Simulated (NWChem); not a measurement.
# Property calculation, with input and output: B2NH5 (part 1 of 2)

The run: property calculation of B2NH5, SMILES BNB. Method and program: TPSSh/cc-pVDZ, RKS (NWChem 7.3.0).

The geometry comes from this level: PBE0-D4/def2-TZVP.

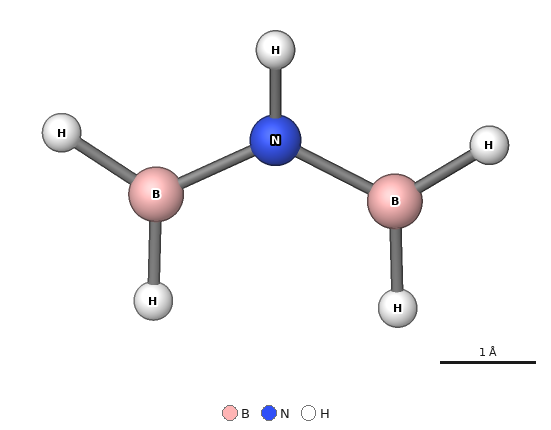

Fig. 1: The structure as given in the input (ball-and-stick view, seen at a tilt). Bond lengths as drawn: B–H 1.19 to 1.20 Å, B–N 1.42 Å and H–N 1.01 Å.

**Input file**
```
START input
TITLE "B2H5N TPSSh"
memory total 2200 mb

GEOMETRY noautosym nocenter noautoz
  load input.xyz
END

BASIS spherical bse
  * library cc-pVDZ
END

DFT
  xc xctpssh
  grid fine
  convergence energy 1e-10
  maxiter 100
  mulliken
  noprint "final vectors analysis"
END

PROPERTY
  dipole
  quadrupole
  mulliken
END

TASK dft property
```

**File input.xyz**
```
8
B2H5N TPSSh
B     -0.828200     0.654900    -0.693300
N      0.260000     0.377700     0.170800
B      0.695200    -0.910900     0.567700
H     -1.449400    -0.261400    -1.140100
H     -1.097800     1.791200    -0.954100
H      0.771000     1.169500     0.536500
H      1.631600    -1.014200     1.305600
H      0.109700    -1.864100     0.150900
```

Hardware: 1 thread of Intel Xeon (Granite Rapids), 16 GiB of memory available, shared host.

Command:
```bash
nwchem input.nw > input.out
```

**Output**
```
Northwest Computational Chemistry Package (NWChem) 7.3.0
             --------------------------------------------------------

           Job information
           ---------------

    nwchem branch   = 7.3.0
    use scalapack   = T
    input           = input.nw
    prefix          = input.
    data base       = ./input.db
    status          = startup
    nproc           =        1

           Memory information
           ------------------

    heap     =     72089596 doubles =      550.0 Mbytes
    stack    =     72089601 doubles =      550.0 Mbytes
    global   =    144179200 doubles =     1100.0 Mbytes (distinct from heap & stack)
    total    =    288358397 doubles =     2200.0 Mbytes
    verify   = yes
    hardfail = no

           Directory information
           ---------------------

  0 permanent = .
  0 scratch   = .

                                NWChem Input Module
                                -------------------

                                    B2H5N TPSSh
                                    -----------

 Scaling coordinates for geometry "geometry" by  1.889725989
 (inverse scale =  0.529177249)

                             Geometry "geometry" -> ""
                             -------------------------

 Output coordinates in angstroms (scale by  1.889725989 to convert to a.u.)

  No.       Tag          Charge          X              Y              Z
 ---- ---------------- ---------- -------------- -------------- --------------
    1 B                    5.0000    -0.82820000     0.65490000    -0.69330000
    2 N                    7.0000     0.26000000     0.37770000     0.17080000
    3 B                    5.0000     0.69520000    -0.91090000     0.56770000
    4 H                    1.0000    -1.44940000    -0.26140000    -1.14010000
    5 H                    1.0000    -1.09780000     1.79120000    -0.95410000
    6 H                    1.0000     0.77100000     1.16950000     0.53650000
    7 H                    1.0000     1.63160000    -1.01420000     1.30560000
    8 H                    1.0000     0.10970000    -1.86410000     0.15090000

      Atomic Mass
      -----------

      B                 11.009310
      N                 14.003070
      H                  1.007825

 Effective nuclear repulsion energy (a.u.)      58.2397350944

            Nuclear Dipole moment (a.u.)
            ----------------------------
        X                 Y               Z
 ---------------- ---------------- ----------------
     2.1166820798     2.2391363239     0.8813682011

            XYZ format geometry
            -------------------
     8
 geometry
 B                    -0.82820000     0.65490000    -0.69330000
 N                     0.26000000     0.37770000     0.17080000
 B                     0.69520000    -0.91090000     0.56770000
 H                    -1.44940000    -0.26140000    -1.14010000
 H                    -1.09780000     1.79120000    -0.95410000
 H                     0.77100000     1.16950000     0.53650000
 H                     1.63160000    -1.01420000     1.30560000
 H                     0.10970000    -1.86410000     0.15090000

 ==============================================================================
                                internuclear distances
 ------------------------------------------------------------------------------
       center one      |      center two      | atomic units |  angstroms
 ------------------------------------------------------------------------------
    2 N                |   1 B                |     2.67761  |     1.41693
    3 B                |   2 N                |     2.67743  |     1.41683
    4 H                |   1 B                |     2.25593  |     1.19379
    5 H                |   1 B                |     2.26127  |     1.19661
    6 H                |   2 N                |     1.91022  |     1.01084
    7 H                |   3 B                |     2.26137  |     1.19667
    8 H                |   3 B                |     2.25593  |     1.19379
 ------------------------------------------------------------------------------
                         number of included internuclear distances:          7
 ==============================================================================

 ==============================================================================
                                 internuclear angles
 ------------------------------------------------------------------------------
        center 1       |       center 2       |       center 3       |  degrees
 ------------------------------------------------------------------------------
    2 N                |   1 B                |   4 H                |   118.54
    2 N                |   1 B                |   5 H                |   119.45
    4 H                |   1 B                |   5 H                |   122.01
    1 B                |   2 N                |   3 B                |   125.78
    1 B                |   2 N                |   6 H                |   117.10
    3 B                |   2 N                |   6 H                |   117.12
    2 N                |   3 B                |   7 H                |   119.45
    2 N                |   3 B                |   8 H                |   118.54
    7 H                |   3 B                |   8 H                |   122.02
 ------------------------------------------------------------------------------
                            number of included internuclear angles:          9
 ==============================================================================

 Summary of "ao basis" -> "" (spherical)
 ------------------------------------------------------------------------------
       Tag                 Description            Shells   Functions and Types
 ---------------- ------------------------------  ------  ---------------------
 *                          cc-pVDZ                   on all atoms

                              NWChem Property Module
                              ----------------------

                                    B2H5N TPSSh

  itol2e modified to match energy
  convergence criterion.

                                 NWChem DFT Module
                                 -----------------

                                    B2H5N TPSSh

                      Basis "ao basis" -> "ao basis" (spherical)
                      -----
  [basis functions not shown]

 Summary of "ao basis" -> "ao basis" (spherical)
 ------------------------------------------------------------------------------
       Tag                 Description            Shells   Functions and Types
 ---------------- ------------------------------  ------  ---------------------
 B                          cc-pVDZ                  6       14   3s2p1d
 N                          cc-pVDZ                  6       14   3s2p1d
 H                          cc-pVDZ                  3        5   2s1p

 Summary of "ao basis" -> "ao basis" (spherical)
 ------------------------------------------------------------------------------
       Tag                 Description            Shells   Functions and Types
 ---------------- ------------------------------  ------  ---------------------
 B                          cc-pVDZ                  6       14   3s2p1d
 N                          cc-pVDZ                  6       14   3s2p1d
 H                          cc-pVDZ                  3        5   2s1p

  Caching 1-el integrals
  tol_rho modified to match energy
  convergence criterion.

            General Information
            -------------------
          SCF calculation type: DFT
          Wavefunction type:  closed shell.
          No. of atoms     :     8
          No. of electrons :    22
           Alpha electrons :    11
            Beta electrons :    11
          Charge           :     0
          Spin multiplicity:     1
          Use of symmetry is: off; symmetry adaption is: off
          Maximum number of iterations: 100
          AO basis - number of functions:    67
                     number of shells:    33
          Convergence on energy requested:  1.00D-10
          Convergence on density requested:  1.00D-05
          Convergence on gradient requested:  5.00D-04

              XC Information
              --------------
                  TPSS hybrid Method XC Functional
                     Hartree-Fock (Exact) Exchange  0.100
                  TPSS metaGGA Exchange Functional  0.900
             TPSS03 metaGGA Correlation Functional  1.000

             Grid Information
             ----------------
          Grid used for XC integration:  fine
          Radial quadrature: Mura-Knowles
          Angular quadrature: Lebedev.
          Tag              B.-S. Rad. Rad. Pts. Rad. Cut. Ang. Pts.
          ---              ---------- --------- --------- ---------
          B                   0.85       70          11.0       590
          N                   0.65       70           8.0       590
          H                   0.35       60          12.0       590
          Grid pruning is: on
          Number of quadrature shells:   510
          Spatial weights used:  Erf1

          Convergence Information
          -----------------------
          Convergence aids based upon iterative change in
          total energy or number of iterations.
          Levelshifting, if invoked, occurs when the
          HOMO/LUMO gap drops below (HL_TOL):  1.00D-02
          DIIS, if invoked, will attempt to extrapolate
          using up to (NFOCK): 10 stored Fock matrices.

                    Damping( 0%)  Levelshifting(0.5)       DIIS
                  --------------- ------------------- ---------------
          dE  on:    start            ASAP                start
          dE off:    2 iters        100 iters           100 iters

      Screening Tolerance Information
      -------------------------------
          Density screening/tol_rho:  1.00D-13
          AO Gaussian exp screening on grid/accAOfunc:  23
          CD Gaussian exp screening on grid/accCDfunc:  20
          XC Gaussian exp screening on grid/accXCfunc:  20
          Schwarz screening/accCoul:  1.00D-11

      Superposition of Atomic Density Guess
      -------------------------------------

 Sum of atomic energies:        -105.86231155

      Non-variational initial energy
      ------------------------------
```

Time and hardware: the NWChem run behind this (8 atoms in its input) took 9.9 s (wall time) on one thread of Intel Xeon 6975P-C (Granite Rapids). The machine was shared with other jobs.
